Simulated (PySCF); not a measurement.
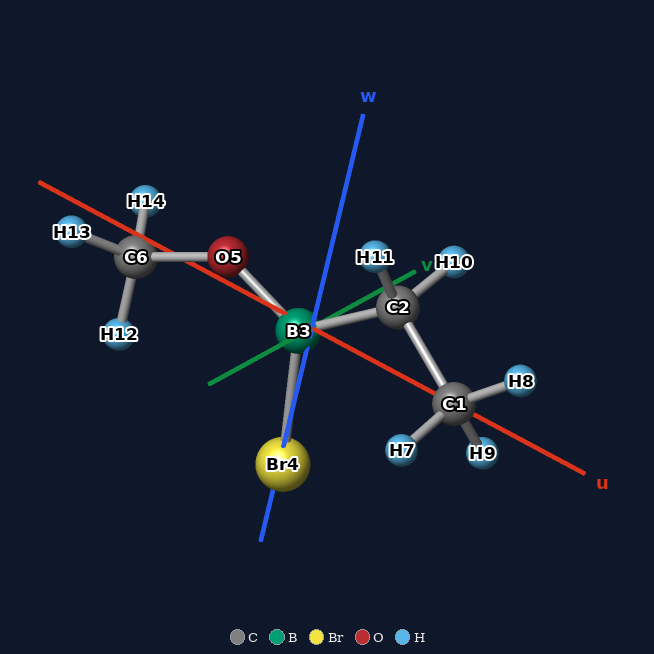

The lines u, v and w are the principal axes of the static dipole polarisability. The computed structure is the end point of a GFN2-xTB optimisation. No frequency run is at hand to confirm it as a minimum. Method: PBE0/def2-SVPD (PySCF 2.14.0).

Along which axis is the molecule most polarisable, and along which least?

Most along u (close to the long direction C1···C6), least along v.

Give the three principal values.

u 86.9, v 60.8, w 79.9 bohr³; mean 75.9, anisotropy 23.4 bohr³.

The geometry is semi-empirical. Around B, Br such bond lengths and angles can be off by a tenth of an ångström or more and by several degrees, and values that hang on the shape move with them.

The TDDFT PBE0/def2-SVPD run behind this (14 atoms in its input) took 90 s (wall time) on one thread of Intel Xeon at 2.5 GHz, with a peak memory of 0.87 GiB. The host was shared, so the time is rough.
